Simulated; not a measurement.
Run report: C$_{2}$H$_{3}$BF$_{2}$Ge, molecular dynamics (part 1 of 5)

- system: C$_{2}$H$_{3}$BF$_{2}$Ge
- method: RKS PBE/def2-SVP

It belongs to a series of runs on one base structure; here: dynamics from the highest image of the converged band. Figures and captions count atoms from 1; the log counts them from 0 in places.

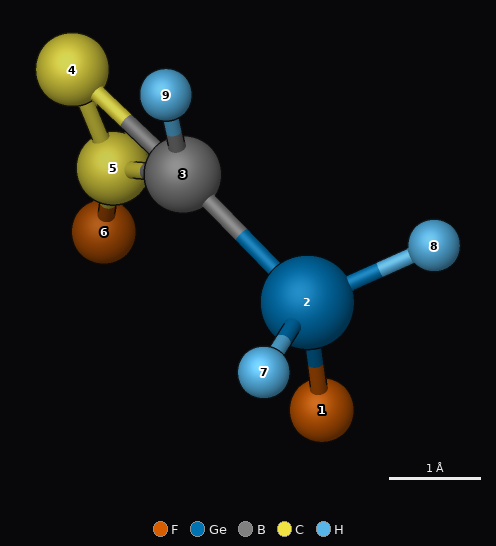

**Figure 1.** The structure as given in the input (ball-and-stick view, seen at a tilt; atoms are numbered from 1 in the order of the input). Sticks mark near contacts. Bond lengths as drawn: B–C 1.49 to 1.80 Å, B–Ge 2.06 Å, B–H 1.22 Å, C–C 1.34 Å, C–F 1.31 Å, F–Ge 1.77 Å and Ge–H 1.55 Å.

Summary:

| quantity | value |
| --- | --- |
| outcome | finished |
| mean temperature over the second half | 1408 K |
| trajectory | 200 steps, 100 fs |
| ensemble | nve |
| temperature in the input | 300.0 K |
| time step | 0.5 fs |
| potential energy (last step) | −64717.3302 eV |
| mean-field energy (last step) | −64717.3302 eV |
| largest force (length of the vector) (last step) | 6.489 eV/Å |
| hardware | 2 threads of AMD EPYC (Zen 3), 24 GiB of memory available, shared host |
| wall time | 5.7 min (CPU time 11 min) |
| peak memory | 0.18 GiB |

Remarks:

So short a trajectory is not equilibrated.

Input file:
```yaml
crystal:
  periodic: [false, false, false]
  atoms:
    - { symbol: F, position_ang: [-1.815641, -0.391589, 1.476491] }
    - { symbol: Ge, position_ang: [-0.493284, -1.199775, 0.631586] }
    - { symbol: B, position_ang: [0.55199, 0.195015, -0.460634] }
    - { symbol: C, position_ang: [1.370379, 1.52214, -1.363088] }
    - { symbol: C, position_ang: [0.297321, 1.655314, -0.565627] }
    - { symbol: F, position_ang: [-0.564564, 2.517258, -0.080351] }
    - { symbol: H, position_ang: [0.400108, -1.832103, 1.729512] }
    - { symbol: H, position_ang: [-1.151277, -2.255491, -0.293566] }
    - { symbol: H, position_ang: [1.49337, -0.257169, -1.091322] }
basis:
  gaussian: { orbitals: def2-SVP }
hamiltonian:
  xc: pbe
md:
  timestep: 0.5
  n_steps: 200
  ensemble: nve
  temperature: 300.0
  initial_velocities: maxwell_boltzmann
  seed: 12441
```

Launch command:
```bash
dft run input.yaml --threads 2 --pin off --max-ram 3072MiB --backend cpu --events-out ev --progress --plain --runs-dir out
```

The program's output:
```
Engine: dft, x86_64-unknown-linux-gnu
Functional definition: PBE
  parameter kappa = 0.804
  parameter beta = 0.06672455060314922
  exchange = pbe_x(kappa = kappa, mu = beta*pi^2/3)
  correlation = pbe_c(beta = beta)
1291 factors; their error is unknown
mean field evaluation 1: about -64711.2685 eV, gradient 5.1e1 eV
mean field evaluation 2: about -64694.3120 eV, gradient 1.0e2 eV
mean field evaluation 4: about -64716.4585 eV, gradient 9.1e0 eV
mean field evaluation 8: about -64716.6959 eV, gradient 6.3e-2 eV
mean field evaluation 16: about -64716.6164 eV, gradient 7.0e-5 eV
mean field -64716.61638681 eV, -2378.2917857171 hartree, gradient 7.0e-5 eV, S^2 0.000000; 0 other end points of the search recorded, 0 dependent functions left out
the calculation of the forces begins
reference -64716.61641834 eV, -2378.2917868758 hartree; 35, 35 occupied and 82, 82 virtual orbitals, 1291 factors
md step     0: t =     0.00 fs  T =   300.0 K  F+E_penalty+E_count = -64716.61638681 eV  E_kin = 0.271446 eV  conserved = -64716.34494081 eV  (28 SCF iters)
these checks for a lower state are left out or cut short: starts, cluster_reference, orbital_swaps, neighbouring_geometries, increment
1291 factors; their error is unknown
mean field -64716.61354506 eV, -2378.2916812849 hartree, gradient 1.3e-5 eV, S^2 0.000000; 0 other end points of the search recorded, 0 dependent functions left out
the calculation of the forces begins
reference -64716.61357661 eV, -2378.2916824441 hartree; 35, 35 occupied and 82, 82 virtual orbitals, 1291 factors
md step     1: t =     0.50 fs  T =   296.9 K  F+E_penalty+E_count = -64716.61354506 eV  E_kin = 0.268615 eV  conserved = -64716.34493010 eV  (33 SCF iters)
[... from here on the SCF iterations and repeated set-up lines of each step are left out, up to the last step ...]
md step     2: t =     1.00 fs  T =   287.8 K  F+E_penalty+E_count = -64716.60528367 eV  E_kin = 0.260413 eV  conserved = -64716.34487114 eV  (33 SCF iters)
md step     3: t =     1.50 fs  T =   273.9 K  F+E_penalty+E_count = -64716.59260061 eV  E_kin = 0.247831 eV  conserved = -64716.34476981 eV  (33 SCF iters)
md step     4: t =     2.00 fs  T =   257.0 K  F+E_penalty+E_count = -64716.57714419 eV  E_kin = 0.232502 eV  conserved = -64716.34464254 eV  (32 SCF iters)
md step     5: t =     2.50 fs  T =   239.2 K  F+E_penalty+E_count = -64716.56095530 eV  E_kin = 0.216443 eV  conserved = -64716.34451213 eV  (32 SCF iters)
md step     6: t =     3.00 fs  T =   222.9 K  F+E_penalty+E_count = -64716.54611118 eV  E_kin = 0.201707 eV  conserved = -64716.34440370 eV  (33 SCF iters)
md step     7: t =     3.50 fs  T =   210.0 K  F+E_penalty+E_count = -64716.53433359 eV  E_kin = 0.189995 eV  conserved = -64716.34433875 eV  (33 SCF iters)
md step     8: t =     4.00 fs  T =   201.5 K  F+E_penalty+E_count = -64716.52665299 eV  E_kin = 0.182323 eV  conserved = -64716.34433015 eV  (32 SCF iters)
md step     9: t =     4.50 fs  T =   197.7 K  F+E_penalty+E_count = -64716.52321482 eV  E_kin = 0.178838 eV  conserved = -64716.34437672 eV  (32 SCF iters)
md step    10: t =     5.00 fs  T =   197.6 K  F+E_penalty+E_count = -64716.52328898 eV  E_kin = 0.178823 eV  conserved = -64716.34446567 eV  (32 SCF iters)
md step    11: t =     5.50 fs  T =   199.9 K  F+E_penalty+E_count = -64716.52547163 eV  E_kin = 0.180897 eV  conserved = -64716.34457511 eV  (32 SCF iters)
md step    12: t =     6.00 fs  T =   202.6 K  F+E_penalty+E_count = -64716.52802406 eV  E_kin = 0.183343 eV  conserved = -64716.34468088 eV  (32 SCF iters)
md step    13: t =     6.50 fs  T =   203.9 K  F+E_penalty+E_count = -64716.52925219 eV  E_kin = 0.184491 eV  conserved = -64716.34476164 eV  (32 SCF iters)
md step    14: t =     7.00 fs  T =   202.3 K  F+E_penalty+E_count = -64716.52783817 eV  E_kin = 0.183035 eV  conserved = -64716.34480330 eV  (32 SCF iters)
md step    15: t =     7.50 fs  T =   197.0 K  F+E_penalty+E_count = -64716.52306185 eV  E_kin = 0.178259 eV  conserved = -64716.34480273 eV  (33 SCF iters)
md step    16: t =     8.00 fs  T =   188.0 K  F+E_penalty+E_count = -64716.51487754 eV  E_kin = 0.170115 eV  conserved = -64716.34476256 eV  (31 SCF iters)
md step    17: t =     8.50 fs  T =   175.9 K  F+E_penalty+E_count = -64716.50386797 eV  E_kin = 0.159175 eV  conserved = -64716.34469289 eV  (31 SCF iters)
md step    18: t =     9.00 fs  T =   161.9 K  F+E_penalty+E_count = -64716.49109071 eV  E_kin = 0.146484 eV  conserved = -64716.34460689 eV  (32 SCF iters)
md step    19: t =     9.50 fs  T =   147.4 K  F+E_penalty+E_count = -64716.47786738 eV  E_kin = 0.133348 eV  conserved = -64716.34451981 eV  (32 SCF iters)
md step    20: t =    10.00 fs  T =   133.8 K  F+E_penalty+E_count = -64716.46555473 eV  E_kin = 0.121110 eV  conserved = -64716.34444496 eV  (33 SCF iters)
md step    21: t =    10.50 fs  T =   122.6 K  F+E_penalty+E_count = -64716.45534221 eV  E_kin = 0.110953 eV  conserved = -64716.34438881 eV  (32 SCF iters)
md step    22: t =    11.00 fs  T =   114.7 K  F+E_penalty+E_count = -64716.44811681 eV  E_kin = 0.103761 eV  conserved = -64716.34435629 eV  (32 SCF iters)
md step    23: t =    11.50 fs  T =   110.6 K  F+E_penalty+E_count = -64716.44439049 eV  E_kin = 0.100043 eV  conserved = -64716.34434765 eV  (34 SCF iters)
md step    24: t =    12.00 fs  T =   110.5 K  F+E_penalty+E_count = -64716.44429781 eV  E_kin = 0.099938 eV  conserved = -64716.34435970 eV  (33 SCF iters)
md step    25: t =    12.50 fs  T =   114.1 K  F+E_penalty+E_count = -64716.44764128 eV  E_kin = 0.103253 eV  conserved = -64716.34438812 eV  (32 SCF iters)
md step    26: t =    13.00 fs  T =   121.1 K  F+E_penalty+E_count = -64716.45395924 eV  E_kin = 0.109531 eV  conserved = -64716.34442846 eV  (32 SCF iters)
md step    27: t =    13.50 fs  T =   130.5 K  F+E_penalty+E_count = -64716.46259811 eV  E_kin = 0.118121 eV  conserved = -64716.34447664 eV  (32 SCF iters)
md step    28: t =    14.00 fs  T =   141.7 K  F+E_penalty+E_count = -64716.47277906 eV  E_kin = 0.128251 eV  conserved = -64716.34452803 eV  (33 SCF iters)
md step    29: t =    14.50 fs  T =   153.7 K  F+E_penalty+E_count = -64716.48366632 eV  E_kin = 0.139086 eV  conserved = -64716.34458073 eV  (33 SCF iters)
md step    30: t =    15.00 fs  T =   165.6 K  F+E_penalty+E_count = -64716.49442950 eV  E_kin = 0.149800 eV  conserved = -64716.34462916 eV  (32 SCF iters)
md step    31: t =    15.50 fs  T =   176.5 K  F+E_penalty+E_count = -64716.50432591 eV  E_kin = 0.159659 eV  conserved = -64716.34466663 eV  (32 SCF iters)
md step    32: t =    16.00 fs  T =   185.8 K  F+E_penalty+E_count = -64716.51279543 eV  E_kin = 0.168109 eV  conserved = -64716.34468688 eV  (33 SCF iters)
md step    33: t =    16.50 fs  T =   193.3 K  F+E_penalty+E_count = -64716.51955950 eV  E_kin = 0.174875 eV  conserved = -64716.34468433 eV  (33 SCF iters)
md step    34: t =    17.00 fs  T =   199.0 K  F+E_penalty+E_count = -64716.52470785 eV  E_kin = 0.180052 eV  conserved = -64716.34465634 eV  (32 SCF iters)
md step    35: t =    17.50 fs  T =   203.5 K  F+E_penalty+E_count = -64716.52873965 eV  E_kin = 0.184137 eV  conserved = -64716.34460271 eV  (32 SCF iters)
md step    36: t =    18.00 fs  T =   207.8 K  F+E_penalty+E_count = -64716.53253788 eV  E_kin = 0.188006 eV  conserved = -64716.34453195 eV  (33 SCF iters)
md step    37: t =    18.50 fs  T =   213.1 K  F+E_penalty+E_count = -64716.53724086 eV  E_kin = 0.192783 eV  conserved = -64716.34445765 eV  (30 SCF iters)
md step    38: t =    19.00 fs  T =   220.6 K  F+E_penalty+E_count = -64716.54402868 eV  E_kin = 0.199632 eV  conserved = -64716.34439642 eV  (33 SCF iters)
md step    39: t =    19.50 fs  T =   231.5 K  F+E_penalty+E_count = -64716.55386259 eV  E_kin = 0.209497 eV  conserved = -64716.34436518 eV  (33 SCF iters)
md step    40: t =    20.00 fs  T =   246.3 K  F+E_penalty+E_count = -64716.56724041 eV  E_kin = 0.222867 eV  conserved = -64716.34437329 eV  (33 SCF iters)
md step    41: t =    20.50 fs  T =   264.8 K  F+E_penalty+E_count = -64716.58405202 eV  E_kin = 0.239631 eV  conserved = -64716.34442088 eV  (32 SCF iters)
md step    42: t =    21.00 fs  T =   286.3 K  F+E_penalty+E_count = -64716.60357744 eV  E_kin = 0.259078 eV  conserved = -64716.34449932 eV  (32 SCF iters)
md step    43: t =    21.50 fs  T =   309.5 K  F+E_penalty+E_count = -64716.62462660 eV  E_kin = 0.280033 eV  conserved = -64716.34459341 eV  (33 SCF iters)
md step    44: t =    22.00 fs  T =   332.8 K  F+E_penalty+E_count = -64716.64577508 eV  E_kin = 0.301088 eV  conserved = -64716.34468659 eV  (32 SCF iters)
md step    45: t =    22.50 fs  T =   354.6 K  F+E_penalty+E_count = -64716.66562088 eV  E_kin = 0.320855 eV  conserved = -64716.34476564 eV  (32 SCF iters)
md step    46: t =    23.00 fs  T =   373.7 K  F+E_penalty+E_count = -64716.68299680 eV  E_kin = 0.338175 eV  conserved = -64716.34482173 eV  (32 SCF iters)
md step    47: t =    23.50 fs  T =   389.3 K  F+E_penalty+E_count = -64716.69710979 eV  E_kin = 0.352259 eV  conserved = -64716.34485127 eV  (32 SCF iters)
md step    48: t =    24.00 fs  T =   400.9 K  F+E_penalty+E_count = -64716.70760670 eV  E_kin = 0.362754 eV  conserved = -64716.34485284 eV  (32 SCF iters)
md step    49: t =    24.50 fs  T =   408.7 K  F+E_penalty+E_count = -64716.71459466 eV  E_kin = 0.369769 eV  conserved = -64716.34482522 eV  (33 SCF iters)
md step    50: t =    25.00 fs  T =   413.2 K  F+E_penalty+E_count = -64716.71864135 eV  E_kin = 0.373874 eV  conserved = -64716.34476782 eV  (32 SCF iters)
md step    51: t =    25.50 fs  T =   415.6 K  F+E_penalty+E_count = -64716.72076054 eV  E_kin = 0.376078 eV  conserved = -64716.34468236 eV  (32 SCF iters)
md step    52: t =    26.00 fs  T =   417.5 K  F+E_penalty+E_count = -64716.72236191 eV  E_kin = 0.377785 eV  conserved = -64716.34457657 eV  (33 SCF iters)
md step    53: t =    26.50 fs  T =   420.7 K  F+E_penalty+E_count = -64716.72511828 eV  E_kin = 0.380655 eV  conserved = -64716.34446299 eV  (33 SCF iters)
md step    54: t =    27.00 fs  T =   427.0 K  F+E_penalty+E_count = -64716.73073053 eV  E_kin = 0.386364 eV  conserved = -64716.34436611 eV  (33 SCF iters)
md step    55: t =    27.50 fs  T =   437.9 K  F+E_penalty+E_count = -64716.74057495 eV  E_kin = 0.396264 eV  conserved = -64716.34431069 eV  (34 SCF iters)
md step    56: t =    28.00 fs  T =   454.3 K  F+E_penalty+E_count = -64716.75534079 eV  E_kin = 0.411025 eV  conserved = -64716.34431597 eV  (32 SCF iters)
md step    57: t =    28.50 fs  T =   475.7 K  F+E_penalty+E_count = -64716.77478290 eV  E_kin = 0.430400 eV  conserved = -64716.34438308 eV  (34 SCF iters)
md step    58: t =    29.00 fs  T =   500.9 K  F+E_penalty+E_count = -64716.79773572 eV  E_kin = 0.453242 eV  conserved = -64716.34449356 eV  (34 SCF iters)
md step    59: t =    29.50 fs  T =   528.1 K  F+E_penalty+E_count = -64716.82242100 eV  E_kin = 0.477806 eV  conserved = -64716.34461471 eV  (34 SCF iters)
md step    60: t =    30.00 fs  T =   555.1 K  F+E_penalty+E_count = -64716.84695712 eV  E_kin = 0.502246 eV  conserved = -64716.34471109 eV  (34 SCF iters)
md step    61: t =    30.50 fs  T =   580.4 K  F+E_penalty+E_count = -64716.86989297 eV  E_kin = 0.525133 eV  conserved = -64716.34476045 eV  (35 SCF iters)
md step    62: t =    31.00 fs  T =   603.2 K  F+E_penalty+E_count = -64716.89057735 eV  E_kin = 0.545825 eV  conserved = -64716.34475232 eV  (35 SCF iters)
md step    63: t =    31.50 fs  T =   624.0 K  F+E_penalty+E_count = -64716.90930107 eV  E_kin = 0.564609 eV  conserved = -64716.34469200 eV  (34 SCF iters)
md step    64: t =    32.00 fs  T =   643.9 K  F+E_penalty+E_count = -64716.92720683 eV  E_kin = 0.582613 eV  conserved = -64716.34459397 eV  (34 SCF iters)
md step    65: t =    32.50 fs  T =   664.9 K  F+E_penalty+E_count = -64716.94604765 eV  E_kin = 0.601571 eV  conserved = -64716.34447706 eV  (34 SCF iters)
md step    66: t =    33.00 fs  T =   689.1 K  F+E_penalty+E_count = -64716.96787231 eV  E_kin = 0.623511 eV  conserved = -64716.34436100 eV  (34 SCF iters)
md step    67: t =    33.50 fs  T =   718.9 K  F+E_penalty+E_count = -64716.99469742 eV  E_kin = 0.650434 eV  conserved = -64716.34426337 eV  (34 SCF iters)
md step    68: t =    34.00 fs  T =   756.0 K  F+E_penalty+E_count = -64717.02820635 eV  E_kin = 0.684009 eV  conserved = -64716.34419779 eV  (32 SCF iters)
md step    69: t =    34.50 fs  T =   801.6 K  F+E_penalty+E_count = -64717.06951319 eV  E_kin = 0.725342 eV  conserved = -64716.34417144 eV  (33 SCF iters)
md step    70: t =    35.00 fs  T =   856.4 K  F+E_penalty+E_count = -64717.11904537 eV  E_kin = 0.774867 eV  conserved = -64716.34417840 eV  (33 SCF iters)
md step    71: t =    35.50 fs  T =   920.0 K  F+E_penalty+E_count = -64717.17662117 eV  E_kin = 0.832422 eV  conserved = -64716.34419880 eV  (33 SCF iters)
md step    72: t =    36.00 fs  T =   992.0 K  F+E_penalty+E_count = -64717.24174946 eV  E_kin = 0.897546 eV  conserved = -64716.34420385 eV  (33 SCF iters)
md step    73: t =    36.50 fs  T =  1071.9 K  F+E_penalty+E_count = -64717.31406890 eV  E_kin = 0.969895 eV  conserved = -64716.34417345 eV  (33 SCF iters)
md step    74: t =    37.00 fs  T =  1160.0 K  F+E_penalty+E_count = -64717.39367205 eV  E_kin = 1.049552 eV  conserved = -64716.34411990 eV  (33 SCF iters)
md step    75: t =    37.50 fs  T =  1256.5 K  F+E_penalty+E_count = -64717.48098832 eV  E_kin = 1.136888 eV  conserved = -64716.34410057 eV  (32 SCF iters)
md step    76: t =    38.00 fs  T =  1361.5 K  F+E_penalty+E_count = -64717.57608217 eV  E_kin = 1.231887 eV  conserved = -64716.34419545 eV  (30 SCF iters)
md step    77: t =    38.50 fs  T =  1473.5 K  F+E_penalty+E_count = -64717.67768014 eV  E_kin = 1.333224 eV  conserved = -64716.34445602 eV  (32 SCF iters)
md step    78: t =    39.00 fs  T =  1589.0 K  F+E_penalty+E_count = -64717.78260769 eV  E_kin = 1.437745 eV  conserved = -64716.34486305 eV  (32 SCF iters)
md step    79: t =    39.50 fs  T =  1702.9 K  F+E_penalty+E_count = -64717.88617226 eV  E_kin = 1.540845 eV  conserved = -64716.34532741 eV  (32 SCF iters)
md step    80: t =    40.00 fs  T =  1809.9 K  F+E_penalty+E_count = -64717.98340945 eV  E_kin = 1.637665 eV  conserved = -64716.34574432 eV  (33 SCF iters)
md step    81: t =    40.50 fs  T =  1905.8 K  F+E_penalty+E_count = -64718.07046953 eV  E_kin = 1.724424 eV  conserved = -64716.34604534 eV  (33 SCF iters)
md step    82: t =    41.00 fs  T =  1988.5 K  F+E_penalty+E_count = -64718.14541466 eV  E_kin = 1.799193 eV  conserved = -64716.34622154 eV  (30 SCF iters)
md step    83: t =    41.50 fs  T =  2057.7 K  F+E_penalty+E_count = -64718.20816018 eV  E_kin = 1.861852 eV  conserved = -64716.34630820 eV  (30 SCF iters)
md step    84: t =    42.00 fs  T =  2114.7 K  F+E_penalty+E_count = -64718.25980967 eV  E_kin = 1.913455 eV  conserved = -64716.34635507 eV  (32 SCF iters)
md step    85: t =    42.50 fs  T =  2161.1 K  F+E_penalty+E_count = -64718.30182851 eV  E_kin = 1.955430 eV  conserved = -64716.34639821 eV  (30 SCF iters)
md step    86: t =    43.00 fs  T =  2198.2 K  F+E_penalty+E_count = -64718.33541425 eV  E_kin = 1.988957 eV  conserved = -64716.34645725 eV  (31 SCF iters)
md step    87: t =    43.50 fs  T =  2226.6 K  F+E_penalty+E_count = -64718.36117208 eV  E_kin = 2.014633 eV  conserved = -64716.34653867 eV  (32 SCF iters)
md step    88: t =    44.00 fs  T =  2246.2 K  F+E_penalty+E_count = -64718.37905894 eV  E_kin = 2.032426 eV  conserved = -64716.34663273 eV  (31 SCF iters)
md step    89: t =    44.50 fs  T =  2256.6 K  F+E_penalty+E_count = -64718.38853958 eV  E_kin = 2.041814 eV  conserved = -64716.34672571 eV  (30 SCF iters)
md step    90: t =    45.00 fs  T =  2256.8 K  F+E_penalty+E_count = -64718.38882597 eV  E_kin = 2.042022 eV  conserved = -64716.34680431 eV  (30 SCF iters)
md step    91: t =    45.50 fs  T =  2246.0 K  F+E_penalty+E_count = -64718.37911945 eV  E_kin = 2.032262 eV  conserved = -64716.34685720 eV  (31 SCF iters)
md step    92: t =    46.00 fs  T =  2223.6 K  F+E_penalty+E_count = -64718.35880933 eV  E_kin = 2.011931 eV  conserved = -64716.34687871 eV  (31 SCF iters)
md step    93: t =    46.50 fs  T =  2189.1 K  F+E_penalty+E_count = -64718.32758200 eV  E_kin = 1.980714 eV  conserved = -64716.34686755 eV  (30 SCF iters)
md step    94: t =    47.00 fs  T =  2142.5 K  F+E_penalty+E_count = -64718.28543707 eV  E_kin = 1.938605 eV  conserved = -64716.34683186 eV  (30 SCF iters)
md step    95: t =    47.50 fs  T =  2084.2 K  F+E_penalty+E_count = -64718.23259107 eV  E_kin = 1.885810 eV  conserved = -64716.34678124 eV  (30 SCF iters)
md step    96: t =    48.00 fs  T =  2014.3 K  F+E_penalty+E_count = -64718.16930678 eV  E_kin = 1.822578 eV  conserved = -64716.34672888 eV  (29 SCF iters)
md step    97: t =    48.50 fs  T =  1933.0 K  F+E_penalty+E_count = -64718.09567803 eV  E_kin = 1.748991 eV  conserved = -64716.34668731 eV  (31 SCF iters)
md step    98: t =    49.00 fs  T =  1839.9 K  F+E_penalty+E_count = -64718.01142080 eV  E_kin = 1.664753 eV  conserved = -64716.34666770 eV  (30 SCF iters)
md step    99: t =    49.50 fs  T =  1734.1 K  F+E_penalty+E_count = -64717.91573631 eV  E_kin = 1.569074 eV  conserved = -64716.34666253 eV  (31 SCF iters)
md step   100: t =    50.00 fs  T =  1614.5 K  F+E_penalty+E_count = -64717.80749166 eV  E_kin = 1.460868 eV  conserved = -64716.34662387 eV  (31 SCF iters)
md step   101: t =    50.50 fs  T =  1480.4 K  F+E_penalty+E_count = -64717.68596931 eV  E_kin = 1.339493 eV  conserved = -64716.34647629 eV  (31 SCF iters)
md step   102: t =    51.00 fs  T =  1332.9 K  F+E_penalty+E_count = -64717.55214876 eV  E_kin = 1.206032 eV  conserved = -64716.34611691 eV  (30 SCF iters)
md step   103: t =    51.50 fs  T =  1176.9 K  F+E_penalty+E_count = -64717.41033809 eV  E_kin = 1.064863 eV  conserved = -64716.34547481 eV  (32 SCF iters)
md step   104: t =    52.00 fs  T =  1021.9 K  F+E_penalty+E_count = -64717.26925504 eV  E_kin = 0.924646 eV  conserved = -64716.34460860 eV  (31 SCF iters)
md step   105: t =    52.50 fs  T =   881.3 K  F+E_penalty+E_count = -64717.14116973 eV  E_kin = 0.797423 eV  conserved = -64716.34374624 eV  (32 SCF iters)
md step   106: t =    53.00 fs  T =   768.5 K  F+E_penalty+E_count = -64717.03854237 eV  E_kin = 0.695347 eV  conserved = -64716.34319507 eV  (32 SCF iters)
md step   107: t =    53.50 fs  T =   692.1 K  F+E_penalty+E_count = -64716.96942200 eV  E_kin = 0.626264 eV  conserved = -64716.34315800 eV  (32 SCF iters)
md step   108: t =    54.00 fs  T =   652.9 K  F+E_penalty+E_count = -64716.93432311 eV  E_kin = 0.590737 eV  conserved = -64716.34358585 eV  (33 SCF iters)
```
